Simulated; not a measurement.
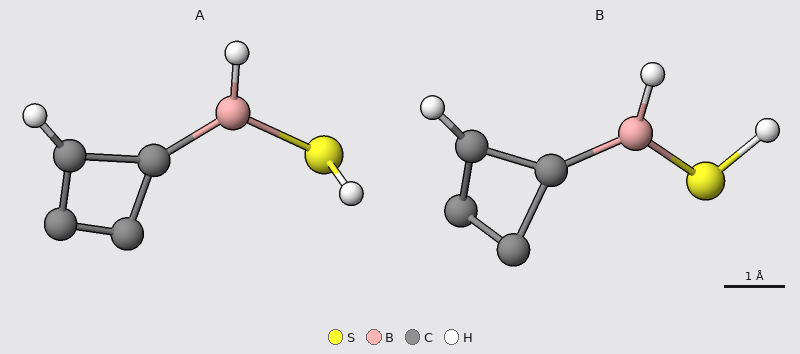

Two geometries of C$_{4}$H$_{3}$BS, drawn at one scale. One is the start of a relaxation, the other its converged end. The picture is a ball-and-stick view, seen at a tilt.

Computed with an electronic-structure code, RKS B3LYP/def2-SVP. (no spin polarisation; force threshold 0.02 eV/Å; at most 50 steps)

> Which geometry has the lower energy?

Structure B is the relaxed one. The run was meant to prepare an end point of a later path (hydrogen shift) calculation, from a guessed geometry; whether the relaxed structure still is that end point isn't judged here. The energy falls by 4.441 eV in 19 accepted moves (20 points after the start). Largest force component: 9.3 eV/Å at the start, 0.0075 eV/Å at the end. The line search rejected the trial step at point 17 of the run, counted from 0. The largest move after the best rigid fit is that of an H atom, 1.33 Å. By element the largest moves are H 1.33 Å, C 0.84 Å, S 0.57 Å, B 0.46 Å. Near-neighbour distances that change, for instance: C–C 1.226 → 1.436 Å, B–S 1.942 → 1.782 Å, C–C 1.546 → 1.390 Å, C–C 1.289 → 1.441 Å. Bond angles that change, for instance: C–C–C 100.7° → 80.9°, C–C–C 93.1° → 82.1°, B–S–H 90.5° → 97.7°. Among other motions, torsion angles change about B–S by about 90°, C–C by about 50°, C–C by about 45°.

Time and hardware: the B3LYP/def2-SVP relaxation behind this (9 atoms in its input) needed 1.7 min of wall time on 2 threads of Arm Neoverse N1. The command was `dft run input.yaml --threads 2 --pin off --max-ram 3072MiB --backend cpu --events-out ev --progress --plain --runs-dir out`. The host was shared with other jobs. The program was a development build.
